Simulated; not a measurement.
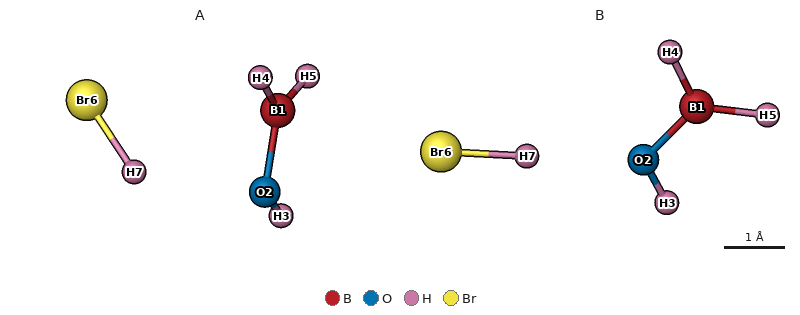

Two geometries of BH4OBr, drawn at one scale. One is the start of a relaxation, the other its converged end. A ball-and-stick model, seen at a tilt.

Level of theory: RKS B3LYP-D4/def2-SVP. Settings: no spin polarisation; force threshold 0.03 eV/Å; at most 50 steps.

**Which geometry has the lower energy?**

Structure B is the relaxed one. The run was meant to prepare an end point of a later path (reaction) calculation, from a guessed geometry; whether the relaxed structure still is that end point isn't judged here. The energy falls by 4.28 kcal/mol in 20 accepted moves (23 points after the start). The largest force component goes from 1.1 to 0.02 eV/Å. The line search rejected the trial steps at points 9, 16, 19 of the run, counted from 0. The forces were under the threshold at step 18 (counted from 0), but the run went on from there. The largest move after the best rigid fit is that of H5, 1.41 Å. Largest moves by element: H 1.41 Å, Br 1.20 Å, O 0.78 Å, B 0.32 Å. Among the contacts that change: Br6–H7 1.501 → 1.440 Å, B1–O2 1.381 → 1.355 Å.

Limits of the set-up: the start holds two separate molecules, 2.2 Å apart at their closest, whose relative position is a soft coordinate.

Cost: a run of the B3LYP-D4/def2-SVP relaxation behind this (7 atoms in its input) took 1.9 min (wall time) on one thread of Arm Neoverse N1, with a peak memory of 0.18 GiB. Launch command: `dft run input.yaml --threads 1 --pin off --max-ram 2048MiB --backend cpu --events-out ev --progress --plain --runs-dir out`. The host was shared with other jobs. The program was a development build.
